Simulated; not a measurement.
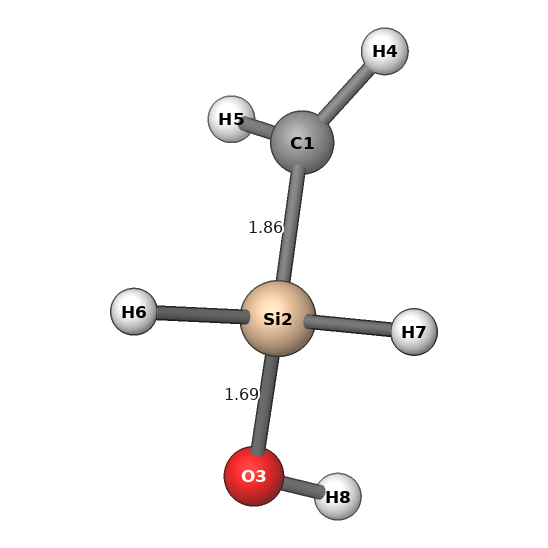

Bond lengths are marked in Å; every bond is drawn as one stick. State: neutral, doublet. The computed structure is the end point of a PBE-D4/def2-SVP optimisation. No frequency run is at hand to confirm it as a minimum.

Which of the marked bonds are single, double, triple or aromatic?

Answer. C1–Si2 single; Si2–O3 single. This is one Lewis structure.

Write the SMILES.

Answer. [CH2][SiH2]O

Time and hardware: the calculation behind this (8 atoms in its input) took 23 s of wall time on 4 threads (processor not recorded). The program was a development build.
